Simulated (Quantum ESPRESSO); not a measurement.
**How the plane-wave cutoff moves the magnetism of LaCrAsO**

Aim: see how far moments and order energies of LaCrAsO move with the plane-wave cutoff, and what each rung costs.

Main program and level: Quantum ESPRESSO 7.5; PBEsol; plane waves with GBRV 1.5 PBEsol potentials, no spin-orbit coupling (settings of the first rung).

## 1. The structure

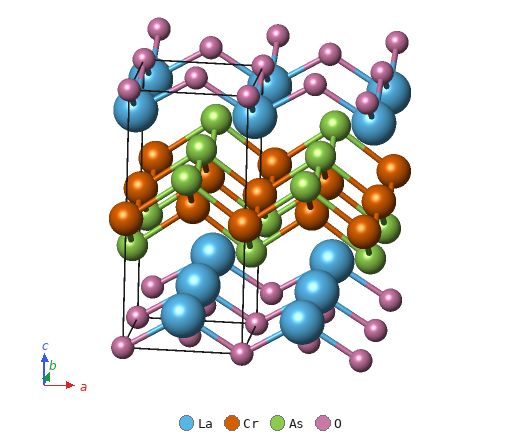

The cell as given, slightly off an axis (lanthanum blue, chromium orange, arsenic green, oxygen pink). 2×2×1 cells are drawn. Some periodic images of atoms are drawn too.

Coordinates:

```cif
data_structure
_symmetry_space_group_name_H-M 'P 1'
_symmetry_Int_Tables_number 1
_cell_length_a 4.0412
_cell_length_b 4.0412
_cell_length_c 8.9863
_cell_angle_alpha 90.000
_cell_angle_beta 90.000
_cell_angle_gamma 90.000
_cell_volume 146.76
loop_
_atom_site_label
_atom_site_type_symbol
_atom_site_fract_x
_atom_site_fract_y
_atom_site_fract_z
_atom_site_occupancy
La1 La 0.50000 0.00000 0.13650 1
La2 La 0.00000 0.50000 0.86350 1
Cr3 Cr 0.00000 0.00000 0.50000 1
Cr4 Cr 0.50000 0.50000 0.50000 1
As5 As 0.50000 0.00000 0.66250 1
As6 As 0.00000 0.50000 0.33750 1
O7 O 0.00000 0.00000 0.00000 1
O8 O 0.50000 0.50000 0.00000 1
```

The cell comes from the Crystallography Open Database.

## 2. Rung 1, start ferro ++

File pw.in:

```
&CONTROL
  calculation = 'scf'
  prefix = 'pwscf'
  outdir = './tmp'
  pseudo_dir = './pseudo'
  disk_io = 'nowf'
/
&SYSTEM
  ibrav = 0
  celldm(1) = 8
  nat = 8
  ntyp = 4
  ecutwfc = 18
  ecutrho = 126
  nbnd = 51
  occupations = 'smearing'
  smearing = 'fd'
  degauss = 0.00734986
  nspin = 2
  starting_magnetization(1) = 0
  starting_magnetization(2) = 0.1786
  starting_magnetization(3) = 0
  starting_magnetization(4) = 0
/
&ELECTRONS
  conv_thr = 1.6d-08
  electron_maxstep = 150
  mixing_beta = 0.3
/
ATOMIC_SPECIES
La    138.9055 la_pbesol_v1.uspp.F.UPF
Cr     51.9961 cr_pbesol_v1.5.uspp.F.UPF
As     74.9216 as_pbesol_v1.uspp.F.UPF
O      15.9990 o_pbesol_v1.2.uspp.F.UPF
CELL_PARAMETERS alat
   0.9545951518547    0.0000000000000    0.0000000000000
   0.0000000000000    0.9545951518547    0.0000000000000
   0.0000000000000    0.0000000000000    2.1227057342156
ATOMIC_POSITIONS crystal
La      0.5000000000    0.0000000000    0.1365000000
La      0.0000000000    0.5000000000    0.8635000000
Cr      0.0000000000    0.0000000000    0.5000000000
Cr      0.5000000000    0.5000000000    0.5000000000
As      0.5000000000    0.0000000000    0.6625000000
As      0.0000000000    0.5000000000    0.3375000000
O       0.0000000000    0.0000000000    0.0000000000
O       0.5000000000    0.5000000000    0.0000000000
K_POINTS automatic
8 8 4 0 0 0
```

Command:

```bash
$ OMP_NUM_THREADS=1 mpirun -n 4 pw.x -nk 4 -in pw.in > pw.out
```

Output:

```text
Program PWSCF v.7.5 starts

     Message from routine setup:
     using ibrav=0 with symmetry is DISCOURAGED, use correct ibrav instead

     K-points division:     npool     =       4
     Subspace diagonalization in iterative solution of the eigenvalue problem:

     bravais-lattice index     =            0
     lattice parameter (alat)  =       8.0000  a.u.
     unit-cell volume          =     990.3717 (a.u.)^3
     number of atoms/cell      =            8
     number of atomic types    =            4
     number of electrons       =        72.00
     number of Kohn-Sham states=           51
     kinetic-energy cutoff     =      18.0000  Ry
     charge density cutoff     =     126.0000  Ry
     scf convergence threshold =      1.6E-08
     mixing beta               =       0.3000
     number of iterations used =            8  plain     mixing
     Exchange-correlation= SLA  PW   PSX  PSC
                           (   1   4  10   8   0   0   0)

     celldm(1)=   8.000000  celldm(2)=   0.000000  celldm(3)=   0.000000
     celldm(4)=   0.000000  celldm(5)=   0.000000  celldm(6)=   0.000000

     crystal axes: (cart. coord. in units of alat)
               a(1) = (   0.954595   0.000000   0.000000 )
               a(2) = (   0.000000   0.954595   0.000000 )
               a(3) = (   0.000000   0.000000   2.122706 )

     reciprocal axes: (cart. coord. in units 2 pi/alat)
               b(1) = (  1.047565  0.000000  0.000000 )
               b(2) = (  0.000000  1.047565  0.000000 )
               b(3) = (  0.000000  0.000000  0.471097 )

     PseudoPot. # 1 for La read from file:
     la_pbesol_v1.uspp.F.UPF
     Pseudo is Ultrasoft + core correction, Zval = 11.0

     PseudoPot. # 2 for Cr read from file:
     cr_pbesol_v1.5.uspp.F.UPF
     Pseudo is Ultrasoft + core correction, Zval = 14.0

     PseudoPot. # 3 for As read from file:
     as_pbesol_v1.uspp.F.UPF
     Pseudo is Ultrasoft + core correction, Zval =  5.0

     PseudoPot. # 4 for O  read from file:
     o_pbesol_v1.2.uspp.F.UPF
     Pseudo is Ultrasoft + core correction, Zval =  6.0

     atomic species   valence    mass     pseudopotential
     La               11.00   138.90550     La( 1.00)
     Cr               14.00    51.99610     Cr( 1.00)
     As                5.00    74.92160     As( 1.00)
     O                 6.00    15.99900     O ( 1.00)

     Starting magnetic structure
     atomic species   magnetization
     La              0.000
     Cr              0.179
     As              0.000
     O               0.000

     16 Sym. Ops., with inversion, found ( 8 have fractional translation)

   Cartesian axes

     site n.     atom                  positions (alat units)
         1        La     tau(   1) = (   0.4772976   0.0000000   0.2897493  )
         2        La     tau(   2) = (   0.0000000   0.4772976   1.8329564  )
         3        Cr     tau(   3) = (   0.0000000   0.0000000   1.0613529  )
         4        Cr     tau(   4) = (   0.4772976   0.4772976   1.0613529  )
         5        As     tau(   5) = (   0.4772976   0.0000000   1.4062925  )
         6        As     tau(   6) = (   0.0000000   0.4772976   0.7164132  )
         7        O      tau(   7) = (   0.0000000   0.0000000   0.0000000  )
         8        O      tau(   8) = (   0.4772976   0.4772976   0.0000000  )

     number of k points=    45  Fermi-Dirac smearing, width (Ry)=  0.0073
                       cart. coord. in units 2pi/alat
        k(    1) = (   0.0000000   0.0000000   0.0000000), wk =   0.0039062
        k(    2) = (   0.0000000   0.0000000   0.1177742), wk =   0.0078125
        k(    3) = (   0.0000000   0.0000000  -0.2355484), wk =   0.0039062
        k(    4) = (   0.0000000   0.1309456   0.0000000), wk =   0.0156250
        k(    5) = (   0.0000000   0.1309456   0.1177742), wk =   0.0312500
        [... 40 further k-points ...]

     Dense  grid:    23669 G-vectors     FFT dimensions: (  30,  30,  64)

     Smooth grid:    10225 G-vectors     FFT dimensions: (  24,  24,  45)

     Check: negative core charge=   -0.000057
     Generating pointlists ...
     new r_m :   0.2303 (alat units)  1.8426 (a.u.) for type    1
     new r_m :   0.2429 (alat units)  1.9434 (a.u.) for type    2
     new r_m :   0.2429 (alat units)  1.9434 (a.u.) for type    3
     new r_m :   0.2303 (alat units)  1.8426 (a.u.) for type    4

     Initial potential from superposition of free atoms

     starting charge      69.9407, renormalised to      72.0000

     negative rho (up, down):  8.176E-02 8.002E-02
     Starting wfcs are   76 randomized atomic wfcs

     Self-consistent Calculation

     iteration #  1     ecut=    18.00 Ry     beta= 0.30
     Davidson diagonalization with overlap
     ethr =  1.00E-02,  avg # of iterations =  4.7

     negative rho (up, down):  7.758E-02 7.770E-02

     total energy              =    -669.86422935 Ry
     estimated scf accuracy    <      59.01674946 Ry

     total magnetization       =     2.31 Bohr mag/cell
     absolute magnetization    =     2.57 Bohr mag/cell

     iteration #  2     ecut=    18.00 Ry     beta= 0.30
     Davidson diagonalization with overlap
     ethr =  1.00E-02,  avg # of iterations =  7.2

     negative rho (up, down):  7.284E-03 8.851E-03

     total energy              =    -685.05239206 Ry
     estimated scf accuracy    <     328.16526662 Ry

     total magnetization       =     0.20 Bohr mag/cell
     absolute magnetization    =     0.31 Bohr mag/cell

     [... further iterations left out ...]

     iteration # 21     ecut=    18.00 Ry     beta= 0.30
     Davidson diagonalization with overlap
     ethr =  3.83E-10,  avg # of iterations =  3.2

     negative rho (up, down):  5.740E-02 6.805E-02

     total energy              =    -696.52214035 Ry
     estimated scf accuracy    <       0.00000002 Ry

     total magnetization       =     4.59 Bohr mag/cell
     absolute magnetization    =     5.15 Bohr mag/cell

     iteration # 22     ecut=    18.00 Ry     beta= 0.30
     Davidson diagonalization with overlap
     ethr =  2.49E-11,  avg # of iterations =  4.3

     negative rho (up, down):  5.741E-02 6.804E-02

     Magnetic moment per site  (integrated on atomic sphere of radius R)
     atom   1 (R=0.230)  charge=  6.1663  magn= -0.0001
     atom   2 (R=0.230)  charge=  6.1663  magn= -0.0001
     atom   3 (R=0.243)  charge= 12.1624  magn=  2.1475
     atom   4 (R=0.243)  charge= 12.1624  magn=  2.1475
     atom   5 (R=0.243)  charge=  2.8689  magn= -0.0766
     atom   6 (R=0.243)  charge=  2.8689  magn= -0.0766
     atom   7 (R=0.230)  charge=  6.2377  magn=  0.0013
     atom   8 (R=0.230)  charge=  6.2377  magn=  0.0013

     End of self-consistent calculation

     [... lines left out ...]
     the Fermi energy is    11.5753 ev

!    total energy              =    -696.52214266 Ry
     estimated scf accuracy    <          4.8E-09 Ry
     smearing contrib. (-TS)   =      -0.00879804 Ry
     internal energy E=F+TS    =    -696.51334463 Ry

     The total energy is F=E-TS. E is the sum of the following terms:
     one-electron contribution =    -259.44313935 Ry
     hartree contribution      =     163.37265352 Ry
     xc contribution           =    -218.59190054 Ry
     ewald contribution        =    -381.85095826 Ry

     total magnetization       =     4.59 Bohr mag/cell
     absolute magnetization    =     5.15 Bohr mag/cell

     convergence has been achieved in  22 iterations

=------------------------------------------------------------------------------=
   JOB DONE.
=------------------------------------------------------------------------------=
```

The job ended after 1.7 min (4 MPI ranks of Intel Xeon Platinum 8259CL at 2.50GHz (Skylake/Cascade Lake), shared host; peak memory 0.49 GiB; 6.9 min of CPU time).

Spin moment in the atom's sphere by atom:

| atom | spin moment in the atom's sphere (μB) |
| --- | --- |
| La1 | 0.00 |
| La2 | 0.00 |
| Cr3 | 2.15 |
| Cr4 | 2.15 |
| As5 | -0.08 |
| As6 | -0.08 |
| O7 | 0.00 |
| O8 | 0.00 |

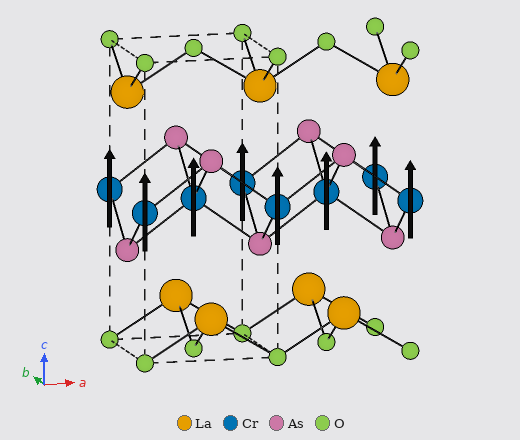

Spin moment in the atom's sphere as arrows, the longest 2.15 μB. Up and down stand for the sign. Arrows give size and sign along the axis of quantisation, drawn up and down the page. 2×1×1 cells are drawn. Some periodic images of atoms are drawn too.

This step gave:

```yaml
magnetization: 4.595 μB
final_state: ferromagnetic
```

## 3. Rung 1, start antiferro +-

pw.in: that of step 2 with these lines changed.

```diff
@@ -11,6 +11,6 @@
   nat = 8
-  ntyp = 4
+  ntyp = 5
   ecutwfc = 18
   ecutrho = 126
-  nbnd = 51
+  nbnd = 48
   occupations = 'smearing'
@@ -21,4 +21,5 @@
   starting_magnetization(2) = 0.1786
-  starting_magnetization(3) = 0
+  starting_magnetization(3) = -0.1786
   starting_magnetization(4) = 0
+  starting_magnetization(5) = 0
 /
@@ -31,3 +32,4 @@
 La    138.9055 la_pbesol_v1.uspp.F.UPF
-Cr     51.9961 cr_pbesol_v1.5.uspp.F.UPF
+Cr1    51.9961 cr_pbesol_v1.5.uspp.F.UPF
+Cr2    51.9961 cr_pbesol_v1.5.uspp.F.UPF
 As     74.9216 as_pbesol_v1.uspp.F.UPF
@@ -41,4 +43,4 @@
 La      0.0000000000    0.5000000000    0.8635000000
-Cr      0.0000000000    0.0000000000    0.5000000000
-Cr      0.5000000000    0.5000000000    0.5000000000
+Cr1     0.0000000000    0.0000000000    0.5000000000
+Cr2     0.5000000000    0.5000000000    0.5000000000
 As      0.5000000000    0.0000000000    0.6625000000
```

Output:

```text
     [... lines left out ...]
Program PWSCF v.7.5 starts
     [... lines left out ...]
     number of atoms/cell      =            8
     [... lines left out ...]
     number of electrons       =        72.00
     number of Kohn-Sham states=           48
     kinetic-energy cutoff     =      18.0000  Ry
     charge density cutoff     =     126.0000  Ry
     scf convergence threshold =      1.6E-08
     [... lines left out ...]
      8 Sym. Ops. (no inversion) found
     [... lines left out ...]
     number of k points=    45  Fermi-Dirac smearing, width (Ry)=  0.0073
     [... lines left out ...]
     iteration # 22     ecut=    18.00 Ry     beta= 0.30
     [... lines left out ...]
     Magnetic moment per site  (integrated on atomic sphere of radius R)
     atom   1 (R=0.230)  charge=  6.1611  magn=  0.0000
     atom   2 (R=0.230)  charge=  6.1611  magn=  0.0000
     atom   3 (R=0.243)  charge= 12.1498  magn=  2.4281
     atom   4 (R=0.243)  charge= 12.1532  magn= -2.4289
     atom   5 (R=0.243)  charge=  2.8785  magn= -0.0001
     atom   6 (R=0.243)  charge=  2.8785  magn= -0.0001
     atom   7 (R=0.230)  charge=  6.2366  magn= -0.0089
     atom   8 (R=0.230)  charge=  6.2361  magn=  0.0089
     [... lines left out ...]
     the Fermi energy is    11.3744 ev
!    total energy              =    -696.53871505 Ry
     estimated scf accuracy    <          3.8E-09 Ry
     smearing contrib. (-TS)   =      -0.00835679 Ry
     [... lines left out ...]
     total magnetization       =     0.00 Bohr mag/cell
     absolute magnetization    =     5.76 Bohr mag/cell
     convergence has been achieved in  22 iterations
```

It took 92 s on 4 MPI ranks; peak memory 0.67 GiB; 6.1 min of CPU time.

Spin moment in the atom's sphere by atom:

| atom | spin moment in the atom's sphere (μB) |
| --- | --- |
| La1 | 0.00 |
| La2 | 0.00 |
| Cr3 | 2.43 |
| Cr4 | -2.43 |
| As5 | 0.00 |
| As6 | 0.00 |
| O7 | -0.01 |
| O8 | 0.01 |

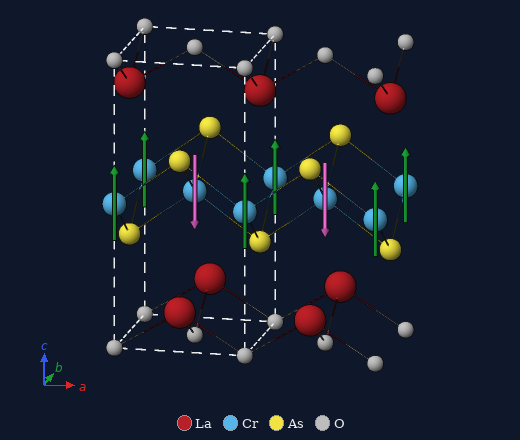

Spin moment in the atom's sphere as arrows, the longest 2.43 μB. Up and down stand for the sign. Arrows give size and sign along the axis of quantisation, drawn up and down the page. The two directions have two colours. 2×1×1 cells are drawn. Some periodic images of atoms are drawn too.

Numbers from this step:

- magnetization: 0 μB
- final state: antiferromagnetic

## 4. Rung 2, start ferro ++

pw.in: that of step 3 with these lines changed.

```diff
@@ -11,6 +11,6 @@
   nat = 8
-  ntyp = 5
-  ecutwfc = 18
-  ecutrho = 126
-  nbnd = 48
+  ntyp = 4
+  ecutwfc = 24
+  ecutrho = 168
+  nbnd = 51
   occupations = 'smearing'
@@ -21,5 +21,4 @@
   starting_magnetization(2) = 0.1786
-  starting_magnetization(3) = -0.1786
+  starting_magnetization(3) = 0
   starting_magnetization(4) = 0
-  starting_magnetization(5) = 0
 /
@@ -32,4 +31,3 @@
 La    138.9055 la_pbesol_v1.uspp.F.UPF
-Cr1    51.9961 cr_pbesol_v1.5.uspp.F.UPF
-Cr2    51.9961 cr_pbesol_v1.5.uspp.F.UPF
+Cr     51.9961 cr_pbesol_v1.5.uspp.F.UPF
 As     74.9216 as_pbesol_v1.uspp.F.UPF
@@ -43,4 +41,4 @@
 La      0.0000000000    0.5000000000    0.8635000000
-Cr1     0.0000000000    0.0000000000    0.5000000000
-Cr2     0.5000000000    0.5000000000    0.5000000000
+Cr      0.0000000000    0.0000000000    0.5000000000
+Cr      0.5000000000    0.5000000000    0.5000000000
 As      0.5000000000    0.0000000000    0.6625000000
```

Output:

```text
     [... lines left out ...]
Program PWSCF v.7.5 starts
     [... lines left out ...]
     number of atoms/cell      =            8
     [... lines left out ...]
     number of electrons       =        72.00
     number of Kohn-Sham states=           51
     kinetic-energy cutoff     =      24.0000  Ry
     charge density cutoff     =     168.0000  Ry
     scf convergence threshold =      1.6E-08
     [... lines left out ...]
     16 Sym. Ops., with inversion, found ( 8 have fractional translation)
     [... lines left out ...]
     number of k points=    45  Fermi-Dirac smearing, width (Ry)=  0.0073
     [... lines left out ...]
     iteration # 26     ecut=    24.00 Ry     beta= 0.30
     [... lines left out ...]
     Magnetic moment per site  (integrated on atomic sphere of radius R)
     atom   1 (R=0.230)  charge=  6.1611  magn= -0.0034
     atom   2 (R=0.230)  charge=  6.1611  magn= -0.0034
     atom   3 (R=0.243)  charge= 12.1243  magn=  2.2160
     atom   4 (R=0.243)  charge= 12.1243  magn=  2.2160
     atom   5 (R=0.243)  charge=  2.8639  magn= -0.0836
     atom   6 (R=0.243)  charge=  2.8639  magn= -0.0836
     atom   7 (R=0.230)  charge=  6.2414  magn=  0.0004
     atom   8 (R=0.230)  charge=  6.2414  magn=  0.0004
     [... lines left out ...]
     the Fermi energy is    11.5612 ev
!    total energy              =    -699.83222318 Ry
     estimated scf accuracy    <          1.1E-09 Ry
     smearing contrib. (-TS)   =      -0.00936708 Ry
     [... lines left out ...]
     total magnetization       =     4.75 Bohr mag/cell
     absolute magnetization    =     5.35 Bohr mag/cell
     convergence has been achieved in  26 iterations
```

The job ended after 2.6 min (4 MPI ranks; peak memory 0.89 GiB; 11 min of CPU time).

Numbers from this step:

| Quantity | Value |
| --- | --- |
| magnetization | 4.745 μB |
| final state | ferromagnetic |
| largest moment | 2.216 μB |

## 5. Rung 2, start antiferro +-

pw.in: that of step 4 with these lines changed.

```diff
@@ -11,6 +11,6 @@
   nat = 8
-  ntyp = 4
+  ntyp = 5
   ecutwfc = 24
   ecutrho = 168
-  nbnd = 51
+  nbnd = 48
   occupations = 'smearing'
@@ -21,4 +21,5 @@
   starting_magnetization(2) = 0.1786
-  starting_magnetization(3) = 0
+  starting_magnetization(3) = -0.1786
   starting_magnetization(4) = 0
+  starting_magnetization(5) = 0
 /
@@ -31,3 +32,4 @@
 La    138.9055 la_pbesol_v1.uspp.F.UPF
-Cr     51.9961 cr_pbesol_v1.5.uspp.F.UPF
+Cr1    51.9961 cr_pbesol_v1.5.uspp.F.UPF
+Cr2    51.9961 cr_pbesol_v1.5.uspp.F.UPF
 As     74.9216 as_pbesol_v1.uspp.F.UPF
@@ -41,4 +43,4 @@
 La      0.0000000000    0.5000000000    0.8635000000
-Cr      0.0000000000    0.0000000000    0.5000000000
-Cr      0.5000000000    0.5000000000    0.5000000000
+Cr1     0.0000000000    0.0000000000    0.5000000000
+Cr2     0.5000000000    0.5000000000    0.5000000000
 As      0.5000000000    0.0000000000    0.6625000000
```

Output:

```text
     [... lines left out ...]
Program PWSCF v.7.5 starts
     [... lines left out ...]
     number of atoms/cell      =            8
     [... lines left out ...]
     number of electrons       =        72.00
     number of Kohn-Sham states=           48
     kinetic-energy cutoff     =      24.0000  Ry
     charge density cutoff     =     168.0000  Ry
     scf convergence threshold =      1.6E-08
     [... lines left out ...]
      8 Sym. Ops. (no inversion) found
     [... lines left out ...]
     number of k points=    45  Fermi-Dirac smearing, width (Ry)=  0.0073
     [... lines left out ...]
     iteration # 24     ecut=    24.00 Ry     beta= 0.30
     [... lines left out ...]
     Magnetic moment per site  (integrated on atomic sphere of radius R)
     atom   1 (R=0.230)  charge=  6.1608  magn=  0.0000
     atom   2 (R=0.230)  charge=  6.1608  magn=  0.0000
     atom   3 (R=0.243)  charge= 12.1130  magn=  2.4768
     atom   4 (R=0.243)  charge= 12.1130  magn= -2.4771
     atom   5 (R=0.243)  charge=  2.8725  magn=  0.0000
     atom   6 (R=0.243)  charge=  2.8725  magn=  0.0000
     atom   7 (R=0.230)  charge=  6.2414  magn= -0.0086
     atom   8 (R=0.230)  charge=  6.2414  magn=  0.0086
     [... lines left out ...]
     the Fermi energy is    11.3056 ev
!    total energy              =    -699.85190440 Ry
     estimated scf accuracy    <          7.2E-09 Ry
     smearing contrib. (-TS)   =      -0.00922519 Ry
     [... lines left out ...]
     total magnetization       =    -0.00 Bohr mag/cell
     absolute magnetization    =     5.93 Bohr mag/cell
     convergence has been achieved in  24 iterations
```

Run time: 2.2 min. Hardware: 4 MPI ranks; peak memory 0.9 GiB; 8.9 min of CPU time.

Read from the output:

- magnetization: 0 μB
- final state: antiferromagnetic
- largest moment: 2.477 μB

[end of part 1 of 2]

[Logs and program files are shortened in this print: banners, set-up blocks, solver, clock and traceback lines can be left out without a mark of their own.]

[Logs are printed without paths, hosts, clocks, repeated set-up lines and the standing remarks that a program may print on its own settings, such as how far it seeks lower states.]

[Hosts, paths, dates, database ids (printed as entryN), source tags and the programs' standing remarks are cut or masked in the printed files.]

[Where a cell is said to come from a database of computed structures, the database is the Materials Project.]
